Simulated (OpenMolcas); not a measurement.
## Multiconfigurational calculation, with input and output: Pr⁴⁺ complex

System: Pr⁴⁺ with 8 ligands (F; square antiprism, 2.4 Å), neutralised by 8 outer point charges of +0.5 e, whose field is part of the energies.
Method: state-averaged CASSCF, active space 1 electron in the shell 4f, basis ANO-RCC-VTZP on the metal and ANO-RCC-VDZP on the ligands, DKH2 scalar Hamiltonian, spin-orbit coupling by RASSI with atomic mean-field integrals (OpenMolcas).

### Input
```
&GATEWAY
Coord
9

Pr 0.0 0.0 0.0
F 1.934368 0.801241 1.173130
F -0.801241 1.934368 1.173130
F -1.934368 -0.801241 1.173130
F 0.801241 -1.934368 1.173130
F 1.934368 -0.801241 -1.173130
F 0.801241 1.934368 -1.173130
F -1.934368 0.801241 -1.173130
F -0.801241 -1.934368 -1.173130
Basis=Pr.ANO-RCC-VTZP,F.ANO-RCC-VDZP
Group=NoSym
NoMove
AngMom=0.0 0.0 0.0
AMFI
RICD
XField
8 Angstrom 0
4.513525 1.869562 2.737303 0.500000
-1.869562 4.513525 2.737303 0.500000
-4.513525 -1.869562 2.737303 0.500000
1.869562 -4.513525 2.737303 0.500000
4.513525 -1.869562 -2.737303 0.500000
1.869562 4.513525 -2.737303 0.500000
-4.513525 1.869562 -2.737303 0.500000
-1.869562 -4.513525 -2.737303 0.500000
&SEWARD
&RASSCF
FileOrb=start.orb
Symmetry=1
Spin=2
nActEl=1 0 0
Inactive=67
Ras2=7
CIRoot=7 7 1
SDav=7
CIMx=300
Iter=150 100
PrWF=0.3
OrbListing=Nothing
MaxOrb=0
LevShft=1.0
>>> COPY $Project.JobIph JOB001
&RASSI
NrOfJobIphs=1 7
1 2 3 4 5 6 7
IphNames
JOB001
EJob
SpinOrbit
DIPRint=1.0
SOCoupling=1000.0
Subsets=2
Property=9
'ANGMOM' 1 'ANGMOM' 2 'ANGMOM' 3 'MLTPL  1' 1 'MLTPL  1' 2 'MLTPL  1' 3
'AMFI' 1 'AMFI' 2 'AMFI' 3
SOProperty=3
'ANGMOM' 1 'ANGMOM' 2 'ANGMOM' 3
```

The file start.orb holds starting orbitals from an earlier step. A driver script formed the levels outside the program, from RASSI's spin-orbit matrix and the active-space energies, averaged over the components of each term or state.

Launched with:
```bash
OMP_NUM_THREADS=1 MOLCAS_MEM=2457 MOLCAS_PROJECT=a pymolcas a.inp > a.log  # once for each step of the input, in one work folder
```

### The program's output (extracts)
```
--- SEWARD ---
Basis set label: PR.ANO-RCC...8S7P5D3F2G1H.

      Electronic valence basis set:
      ------------------
      Associated Effective Charge  59.000000 au
      Associated Actual Charge     59.000000 au
      Nuclear Model: Point charge

      Shell  nPrim  nBasis  Cartesian Spherical Contaminant
         s      25       8        X
         p      22       7        X
         d      15       5                 X
         f      11       3                 X
         g       4       2                 X
         h       2       1                 X
                  Relativistic Douglas-Kroll-Hess integrals:
                    - DKH order of Hamiltonian: 2
                    - DKH order of Properties : 0
                  Atomic mean-field integrals
--- RASSCF ---
Wave function specifications:
      -----------------------------

      Number of closed shell electrons         134
      Number of electrons in active shells       1
      Max number of holes in RAS1 space          0
      Max nr of electrons in RAS3 space          0
      Number of inactive orbitals               67
      Number of active orbitals                  7
      Number of secondary orbitals             142
      Spin quantum number                      0.5
      State symmetry                             1
Orbital specifications:
      -----------------------

      Symmetry species                           1
                                                 a
      Frozen orbitals                            0
      Inactive orbitals                         67
      Active orbitals                            7
      RAS1 orbitals                              0
      RAS2 orbitals                              7
      RAS3 orbitals                              0
      Secondary orbitals                       142
      Deleted orbitals                           0
      Number of basis functions                216
      Number of CSFs                             7
      Number of root(s) required                 7
      Iter CI   SX   CI       RASSCF       Energy    max ROT     max BLB   max BLB  Level Ln srch  Step   QN
          iter iter root      energy       change     param      element    value   shift minimum  type update
 Nr of preliminary CI iterations:   1
      Total energies have been shifted. Add               -10000.00 au
        1   1   10    0   -26.10542681    0.00E+00  -8.31E-02   26 134 1 -4.43E-01*  1.17   0.00    SX    NO
        2   1   11    0   -27.30871373   -1.20E+00* -3.10E-02   26 134 1 -1.24E-01*  0.80   0.00    SX    NO
        3   1   11    0   -27.50432884   -1.96E-01*  1.10E-02   64 208 1  5.15E-02*  0.88   0.00    SX    NO
        4   1   10    0   -27.53772342   -3.34E-02*  6.62E-03   46  76 1  2.21E-02*  0.90   0.00    SX    NO
        5   1   10    0   -27.54830102   -1.06E-02*  7.98E-03   46  76 1  1.30E-02*  0.91   2.35    LS   YES
        6   1   10    0   -27.55357325   -5.27E-03*  2.01E-03   26 134 1  1.22E-02*  0.92   1.12    QN   YES
        7   1    9    0   -27.55448251   -9.09E-04*  1.54E-03   25  97 1 -5.61E-03*  0.92   1.79    LS   YES
        8   1    9    0   -27.55470025   -2.18E-04* -1.17E-03   27 144 1  3.48E-03*  0.91   1.02    QN   YES
        9   1    9    0   -27.55485923   -1.59E-04* -5.96E-04   26 134 1 -1.30E-03*  0.91   1.51    LS   YES
       10   1    9    0   -27.55487966   -2.04E-05*  2.64E-04   21 102 1  2.05E-03*  0.92   1.00    QN   YES
       11   1    8    0   -27.55490757   -2.79E-05*  2.56E-04   25  97 1  8.38E-04*  0.91   1.97    LS   YES
       12   1    8    0   -27.55491688   -9.31E-06*  1.27E-04   18 135 1  1.01E-03*  0.91   1.04    QN   YES
       13   1    7    0   -27.55492081   -3.93E-06*  1.27E-04   22 103 1 -2.37E-04*  0.92   1.47    QN   YES
       14   1    7    0   -27.55492182   -1.01E-06* -2.74E-05   15 141 1  1.13E-04*  0.91   1.31    QN   YES
       15   1    6    0   -27.55492195   -1.26E-07* -1.61E-05   18 135 1 -5.36E-05   0.91   1.59    LS   YES
       16   1    6    0   -27.55492196   -1.74E-08*  1.84E-05   27 144 1  5.03E-05   0.91   0.87    QN   YES
       17   1    6    0   -27.55492199   -2.34E-08* -9.99E-06   27  71 1 -1.56E-05   0.91   1.80    QN   YES
       18   1    5    0   -27.55492200   -8.30E-09  -4.03E-06   27 144 1 -8.43E-06   0.91   1.16    QN   YES
      Convergence after 18 iterations
       19   1    5    0   -27.55492200    6.29E-10  -4.03E-06   27 144 1 -5.65E-06   0.91   1.16    QN   YES
      Natural orbitals and occupation numbers for root  1
      sym 1:  -0.000000   0.000000   1.000000  -0.000000   0.000000   0.000000   0.000000
      Natural orbitals and occupation numbers for root  2
      sym 1:  -0.000000  -0.000000   1.000000   0.000000   0.000000  -0.000000  -0.000000
      Natural orbitals and occupation numbers for root  3
      sym 1:  -0.000000  -0.000000   0.000000   1.000000   0.000000   0.000000   0.000000
::    RASSCF root number  1 Total energy: -10027.55732845
::    RASSCF root number  2 Total energy: -10027.55732845
::    RASSCF root number  3 Total energy: -10027.55660306
::    RASSCF root number  4 Total energy: -10027.55348929
::    RASSCF root number  5 Total energy: -10027.55348929
::    RASSCF root number  6 Total energy: -10027.55310771
::    RASSCF root number  7 Total energy: -10027.55310771
--- RASSI ---
SPIN-FREE ENERGIES:
  (Shifted by EMIN (a.u.) =     -10027.5573284530)

 SF State       Relative EMIN(au)   Rel lowest level(eV)    D:o, cm**(-1)

     1             0.0000000000        0.0000000000              0.0000
     2             0.0000000000        0.0000000000              0.0000
     3             0.0007253891        0.0197388426            159.2045
     4             0.0038391663        0.1044690384            842.5996
     5             0.0038391663        0.1044690384            842.5996
     6             0.0042207390        0.1148521604            926.3451
     7             0.0042207448        0.1148523157            926.3464
     Dipole printing threshold changed to   1.00000000E+00

++ Dipole transition strengths (spin-free states):
   -----------------------------------------------
     for osc. strength at least  1.00000000E+00

  ( Max oscillator strength is only    8.1040032019810327E-008 )
--
Eigenvalues of complex Hamiltonian:
   -----------------------------------
  (Shifted by EMIN (a.u.) =     -10027.5573284530)

 SO State       Relative EMIN(au)   Rel lowest level(eV)    D:o, cm**(-1)

     1            -0.0078403128        0.0000000000              0.0000
     2            -0.0078403128        0.0000000000              0.0000
     3            -0.0054226593        0.0657877033            530.6136
     4            -0.0054226593        0.0657877033            530.6136
     5            -0.0042690114        0.0971800619            783.8101
     6            -0.0042690114        0.0971800619            783.8101
     7             0.0065286937        0.3910005868           3153.6324
     8             0.0065286937        0.3910005868           3153.6324
     9             0.0076062996        0.4203237359           3390.1396
    10             0.0076062996        0.4203237359           3390.1396
    11             0.0099621645        0.4844300867           3907.1921
    12             0.0099621645        0.4844300867           3907.1921
    13             0.0102800313        0.4930796830           3976.9558
    14             0.0102800313        0.4930796830           3976.9558
Weights of the five most important spin-orbit-free states for each spin-orbit state.

 SO State  Total energy (au)           Spin-free states, spin, and weights
 -------------------------------------------------------------------------------------------------------
    1        -0.007840       3 0.5  0.4039    1 0.5  0.2981    2 0.5  0.2981    4 0.5  0.0000    5 0.5  0.0000
    2        -0.007840       3 0.5  0.4039    1 0.5  0.2981    2 0.5  0.2981    4 0.5  0.0000    5 0.5  0.0000
    3        -0.005423       6 0.5  0.2863    7 0.5  0.2863    2 0.5  0.2137    1 0.5  0.2137    4 0.5  0.0000
    4        -0.005423       6 0.5  0.2863    7 0.5  0.2863    2 0.5  0.2137    1 0.5  0.2137    4 0.5  0.0000
    5        -0.004269       4 0.5  0.4318    5 0.5  0.4318    7 0.5  0.0682    6 0.5  0.0682    2 0.5  0.0000
    6        -0.004269       4 0.5  0.4318    5 0.5  0.4318    7 0.5  0.0682    6 0.5  0.0682    2 0.5  0.0000
    7         0.006529       3 0.5  0.5961    1 0.5  0.2019    2 0.5  0.2019    4 0.5  0.0000    5 0.5  0.0000
    8         0.006529       3 0.5  0.5961    1 0.5  0.2019    2 0.5  0.2019    4 0.5  0.0000    5 0.5  0.0000
    9         0.007606       2 0.5  0.2863    1 0.5  0.2863    6 0.5  0.2137    7 0.5  0.2137    5 0.5  0.0000
   10         0.007606       2 0.5  0.2863    1 0.5  0.2863    6 0.5  0.2137    7 0.5  0.2137    5 0.5  0.0000
   11         0.009962       5 0.5  0.5000    4 0.5  0.5000    3 0.5  0.0000    2 0.5  0.0000    1 0.5  0.0000
   12         0.009962       5 0.5  0.5000    4 0.5  0.5000    3 0.5  0.0000    2 0.5  0.0000    1 0.5  0.0000
```

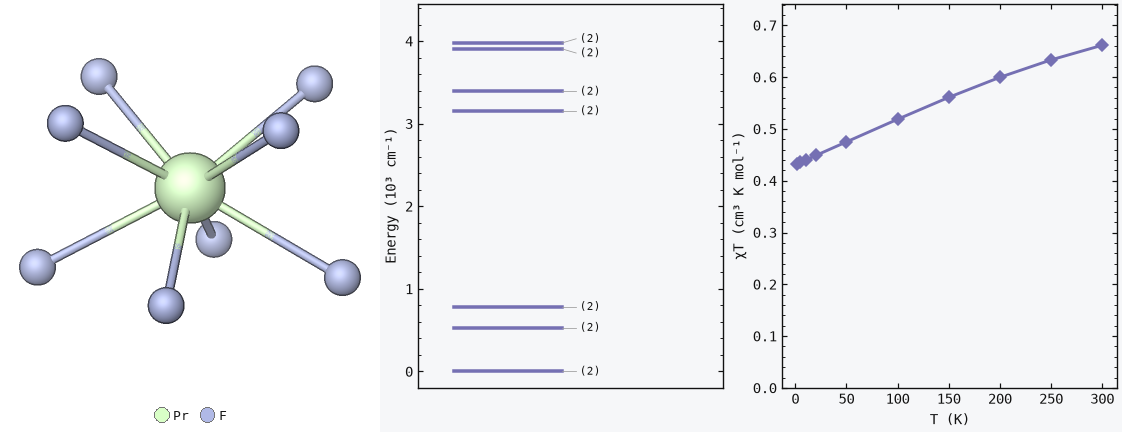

Pr⁴⁺ (4f) with 8 ligands, F⁻, at 2.4 Å (arrangement: square antiprism, D4d), axial distortion 1.06, neutralised by outer point charges of +0.5 e, and its levels and susceptibility. Labels give the representation in O, Td, D4 or D3 as the site allows (double group for half-integer spin) where it could be assigned and, in brackets, the degeneracy; spin-free states, where drawn, share the zero of the spin-orbit levels. Powder susceptibility by Van Vleck's formula. The ground level is a Kramers doublet, 100 % from states of spin multiplicity 2, effective J = 2.51, with |mJ| = 1/2 the largest share (100 %). Its principal g values are 0.80, 2.56 and 2.56, easy-plane. The next level lies at 531 cm⁻¹. The lowest J multiplet spreads over 784 cm⁻¹. χT is 0.433 cm³ K mol⁻¹ at 2 K and 0.662 at 300 K, an effective moment of 2.30 μB. The active orbitals hold 99 to 100 % metal character (Löwdin), and the Mulliken charge of the metal is +2.76.

### Summary

- outcome: converged
- energy of the lowest spin-free term: −10027.55733 hartree
- energy of the lowest spin-orbit level: −10027.56517 hartree
- largest spread among components of a term: 0.0 cm⁻¹
- hardware: 1 thread of Arm Neoverse V1, 24 GiB of memory available, shared host
- wall time: 2.2 min
- peak memory: 0.65 GiB

### Notes

Caveats: covalent bonds, ligand orbitals missing from the active space; distances are set from ionic radii, not optimised.
